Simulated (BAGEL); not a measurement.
**SCl2O2 (sulfuryl chloride): RI-MP2/def2-SVPD (density fitting with svp-jkfit, cc-pvdz-ri for correlation)**

What is the energy change on altering one bond length of SCl2O2 (sulfuryl chloride) at RI-MP2/def2-SVPD (density fitting with svp-jkfit, cc-pvdz-ri for correlation)? 

The results are computed with BAGEL 1.2.2.

### 1 Starting point

The species is SCl2O2 (5 atoms), meant as a singlet with charge 0. As SMILES, `O=S(=O)(Cl)Cl`. The shape is that of a PBE0-D4/def2-TZVP optimisation.

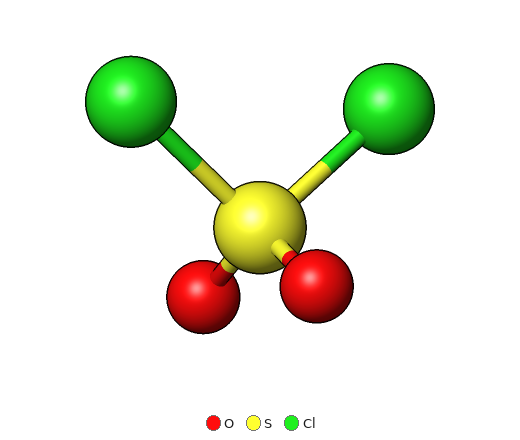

Viewed from a chosen angle; oxygen red, sulfur yellow, chlorine green.

### 2 The energy at RI-MP2/def2-SVPD (density fitting with svp-jkfit, cc-pvdz-ri for correlation)

File input.json:

```json
{ "bagel": [

{
  "title": "molecule",
  "basis": "def2-svpd.json",
  "df_basis": "svp-jkfit",
  "angstrom": true,
  "geometry": [
    { "atom": "O", "xyz": [       0.866100,       0.300300,      -1.246600 ] },
    { "atom": "S", "xyz": [      -0.068500,       0.126800,      -0.197800 ] },
    { "atom": "O", "xyz": [      -1.381700,       0.653700,      -0.241000 ] },
    { "atom": "Cl", "xyz": [      -0.209600,      -1.845200,       0.179900 ] },
    { "atom": "Cl", "xyz": [       0.793700,       0.764400,       1.505600 ] }
  ]
},

{
  "title": "hf",
  "charge": 0
},

{
  "title": "mp2",
  "charge": 0,
  "ncore": 17,
  "aux_basis": "cc-pvdz-ri"
}

]}
```

The basis set def2-SVPD is read from a file made from the Basis Set Exchange's data (not shown).

Command:

```console
$ BAGEL_NUM_THREADS=1 BAGEL input.json > input.out
```

Output:

```text
* using 1 threads per process

  ===============================================================
  ===============================================================

  *** Geometry ***

  { "atom" : "O", "xyz" : [      1.636692,      0.567485,     -2.355733 ] },
  { "atom" : "S", "xyz" : [     -0.129446,      0.239617,     -0.373788 ] },
  { "atom" : "O", "xyz" : [     -2.611035,      1.235314,     -0.455424 ] },
  { "atom" : "Cl", "xyz" : [     -0.396087,     -3.486923,      0.339962 ] },
  { "atom" : "Cl", "xyz" : [      1.499876,      1.444507,      2.845172 ] },

  Number of auxiliary basis functions:      538

  Since a DF basis is specified, we compute 2- and 3-index integrals:
    o Being stored without compression. Storage requirement is 0.069 GB

  Number of basis functions:      127
  Number of electrons      :       66

    * METHOD: MOLECULE                             0.33

  *** RHF ***

  === Nuclear Repulsion ===
   404.8661421571

      * DIIS with orbital gradients will be used.

  === RHF iteration (def2-svpd.json) ===
      0      -1465.29599019          0.01913491           0.17
      1      -1465.41019248          0.01664700           0.19
      2      -1465.62137603          0.00118801           0.16
      3      -1465.62329004          0.00030482           0.15
      4      -1465.62346825          0.00008822           0.16
      5      -1465.62348864          0.00002202           0.16
      6      -1465.62349009          0.00000686           0.16
      7      -1465.62349021          0.00000205           0.17
      8      -1465.62349022          0.00000086           0.19
      9      -1465.62349022          0.00000050           0.16
     10      -1465.62349022          0.00000012           0.16
     11      -1465.62349022          0.00000004           0.16
     12      -1465.62349022          0.00000002           0.16
     13      -1465.62349022          0.00000001           0.16
    * SCF iteration converged.

    * Permanent dipole moment:
           (   -0.257821,     0.476809,    -0.743065) a.u.

    * METHOD: HF                                   2.59

  *** RHF ***

  === Nuclear Repulsion ===
   404.8661421571

      * DIIS with orbital gradients will be used.

  === RHF iteration (def2-svpd.json) ===
      0      -1465.62349022          0.00000001           0.16
    * SCF iteration converged.

    * Permanent dipole moment:
           (   -0.257822,     0.476809,    -0.743065) a.u.

  === DF-MP2 calculation ===

    * freezing 17 orbitals
  Number of auxiliary basis functions:      340

  Since a DF basis is specified, we compute 2- and 3-index integrals:
    o Being stored without compression. Storage requirement is 0.044 GB

  Number of basis functions:      127
  Number of electrons      :       66

    * 3-index integral transformation done
    * assembly done

      MP2 correlation energy:   -0.8394876471      0.22

      MP2 total energy:       -1466.4629778686

    * METHOD: MP2                                  0.55

  ===============================================================
```

It took 3.9 s on 1 thread of AMD EPYC 7R43 (Zen 3), shared host; peak memory 0.27 GiB.

### 3 The distorted shape

File input.json:

```json
{ "bagel": [

{
  "title": "molecule",
  "basis": "def2-svpd.json",
  "df_basis": "svp-jkfit",
  "angstrom": true,
  "geometry": [
    { "atom": "O", "xyz": [       0.435021,      -0.018485,      -2.098259 ] },
    { "atom": "S", "xyz": [      -0.499579,      -0.191985,      -1.049459 ] },
    { "atom": "O", "xyz": [      -1.812779,       0.334915,      -1.092659 ] },
    { "atom": "Cl", "xyz": [      -0.640679,      -2.163985,      -0.671759 ] },
    { "atom": "Cl", "xyz": [       0.793700,       0.764400,       1.505600 ] }
  ]
},

{ "title": "hf" },

{ "title": "mp2", "ncore": 17, "aux_basis": "cc-pvdz-ri" }

]}
```

The basis set def2-SVPD is read from a file made from the Basis Set Exchange's data (not shown).

Command:

```console
$ BAGEL_NUM_THREADS=1 BAGEL input.json > input.out
```

Output:

```text
* using 1 threads per process

  ===============================================================
  ===============================================================

  *** Geometry ***

  { "atom" : "O", "xyz" : [      0.822071,     -0.034932,     -3.965135 ] },
  { "atom" : "S", "xyz" : [     -0.944067,     -0.362799,     -1.983190 ] },
  { "atom" : "O", "xyz" : [     -3.425656,      0.632898,     -2.064826 ] },
  { "atom" : "Cl", "xyz" : [     -1.210708,     -4.089339,     -1.269441 ] },
  { "atom" : "Cl", "xyz" : [      1.499876,      1.444507,      2.845172 ] },

  Number of auxiliary basis functions:      538

  Since a DF basis is specified, we compute 2- and 3-index integrals:
    o Being stored without compression. Storage requirement is 0.069 GB

  Number of basis functions:      127
  Number of electrons      :       66

    * METHOD: MOLECULE                             0.35

  *** RHF ***

  === Nuclear Repulsion ===
   357.9019204585

      * DIIS with orbital gradients will be used.

  === RHF iteration (def2-svpd.json) ===
      0      -1465.13333802          0.02033197           0.18
      1      -1465.22420010          0.01894434           0.19
      2      -1465.51739130          0.00130949           0.16
      3      -1465.52015004          0.00062089           0.16
      4      -1465.52073743          0.00020766           0.17
      5      -1465.52087531          0.00012401           0.16
      6      -1465.52090796          0.00004091           0.16
      7      -1465.52091525          0.00001511           0.18
      8      -1465.52091653          0.00000786           0.17
      9      -1465.52091674          0.00000517           0.16
     10      -1465.52091702          0.00000279           0.16
     11      -1465.52091712          0.00000161           0.16
     12      -1465.52091715          0.00000084           0.16
     13      -1465.52091716          0.00000040           0.16
     14      -1465.52091716          0.00000018           0.15
     15      -1465.52091716          0.00000007           0.16
     16      -1465.52091716          0.00000003           0.18
     17      -1465.52091716          0.00000002           0.16
     18      -1465.52091716          0.00000001           0.16
    * SCF iteration converged.

    * Permanent dipole moment:
           (    0.470961,     1.188095,     0.635993) a.u.

    * METHOD: HF                                   3.43

  *** RHF ***

  === Nuclear Repulsion ===
   357.9019204585

      * DIIS with orbital gradients will be used.

  === RHF iteration (def2-svpd.json) ===
      0      -1465.52091716          0.00000000           0.16
    * SCF iteration converged.

    * Permanent dipole moment:
           (    0.470961,     1.188095,     0.635993) a.u.

  === DF-MP2 calculation ===

    * freezing 17 orbitals
  Number of auxiliary basis functions:      340

  Since a DF basis is specified, we compute 2- and 3-index integrals:
    o Being stored without compression. Storage requirement is 0.044 GB

  Number of basis functions:      127
  Number of electrons      :       66

    * 3-index integral transformation done
    * assembly done

      MP2 correlation energy:   -0.8778844225      0.22

      MP2 total energy:       -1466.3988015842

    * METHOD: MP2                                  0.55

  ===============================================================
```

It took 4.8 s on 1 thread of AMD EPYC 7R43 (Zen 3), shared host; peak memory 0.27 GiB.

### 4 Results

Level: RI-MP2/def2-SVPD (density fitting with svp-jkfit, cc-pvdz-ri for correlation), 17 core orbitals frozen.

| quantity | value |
| --- | --- |
| first shape: total energy | -1466.46298 Eh |
| first shape: correlation energy (17 core orbitals frozen) | -839.5 mEh |
| distorted shape: total energy | -1466.39880 Eh |
| distorted shape: correlation energy (17 core orbitals frozen) | -877.9 mEh |
| energy change with the S2–Cl5 bond stretched from 2.013 to 3.019 Å | 1.746 eV |

**Reading.** One bond (distorted shape) is far stretched, which a spin-restricted single reference describes badly; perturbation theory on it can break down and give far too much correlation. With the S2–Cl5 bond stretched from 2.013 to 3.019 Å the energy rises by 1.75 eV (40 kcal/mol). The first shape isn't relaxed at this level, so the change isn't measured from a minimum. A restricted reference can't describe the breaking bond well at this length.
